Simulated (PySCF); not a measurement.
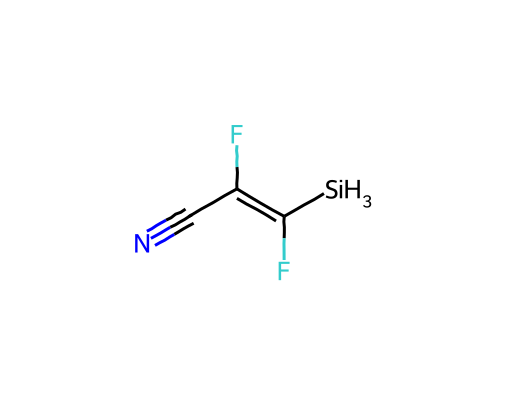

(Drawn from a calculation with PySCF.)

Skeletal drawing of a molecule.

Question: Write the SMILES.

Answer: N#C/C(F)=C(\F)[SiH3]

Question: What is the molecular formula?

Answer: C3H3F2NSi.

Question: An optimisation with GFN2-xTB gave a structure of which point group?

Answer: Cs.

The TDDFT wB97X-D/def2-SVPD run behind this (10 atoms in its input) took 29 s on one thread of Arm Neoverse V1, with a peak memory of 0.72 GiB. The host was shared with other jobs, which can slow a run.
